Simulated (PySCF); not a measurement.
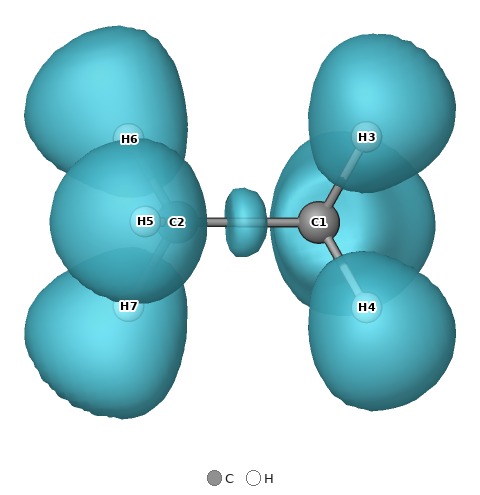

*C₂H₅ (charge −1). Isosurface of the electron localisation function at 0.85 (cyan), seen across its widest extent. Only the valence region is drawn (cores and ρ < 0.01 e/Å³ removed).*

Geometry: PBE0-D3(BJ)/ma-def2-SVP.

The calculation used DFT single point, gas phase, functional PBE0 (PySCF).

Input

```
{"job": {"kind": "sp", "xc": "PBE0", "basis": "ma-def2-TZVP", "d3": "d3bj", "grid": 2}, "charge": -1, "multiplicity": 1}
C      0.845988    -0.255160    -0.374365
C     -0.569580     0.133544     0.019970
H      1.560970     0.571083    -0.163361
H      1.192398    -1.143099     0.200245
H     -0.788013     0.408168     1.098315
H     -0.928909     1.006024    -0.563790
H     -1.292365    -0.676564    -0.208847
```

Run with:

```sh
OMP_NUM_THREADS=1 python redox_run.py task.json out
```

Q: What do the ELF domains correspond to?

A: At this value the surface marks out one region between bonded C–C atoms (shared pairs), five regions around hydrogen nuclei and one lobe on C, pointing away from the bonds (lone pairs).

Values along some short contacts:
C–C (1.52 Å): the ELF peaks at about 0.95 between the atoms, as expected for localised, covalent bonding. C–H (1.11 Å): the ELF climbs to about 1 towards the hydrogen, as it does in any bond to H (a covalent bond by its length).

A run of the PySCF calculation behind this (7 atoms in its input) needed 2.5 s of wall time on one thread of Arm Neoverse V1, with a peak memory of 0.4 GiB. The host was shared, so the time is rough.
